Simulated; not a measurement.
# Where in k electrons pass: Ir(111) with the stacking steps - -

Electrons pass Ir(111) with the stacking steps - - along the stacking direction (PBE). Each point is one wave vector in the plane, which is kept on the way through; one spin is counted, at the Fermi level. The mesh has 18 × 18 points. The atoms stand where they were built, without relaxation. Spin–orbit coupling is left out.

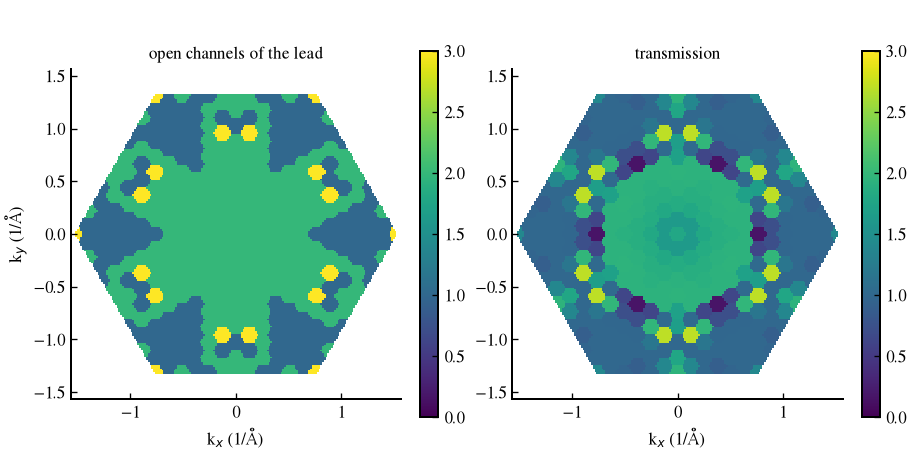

Averaged over the zone the lead offers 1.65 channels a cell and 1.4 pass, 82 %.

Values given without a source come from calculations.

Measured cost: 55 s on 4 threads of Arm Neoverse V2, shared host (SCF and transmission, PBE, Ir, 16 atoms, k-mesh 10×10×1, cutoff 420 eV).
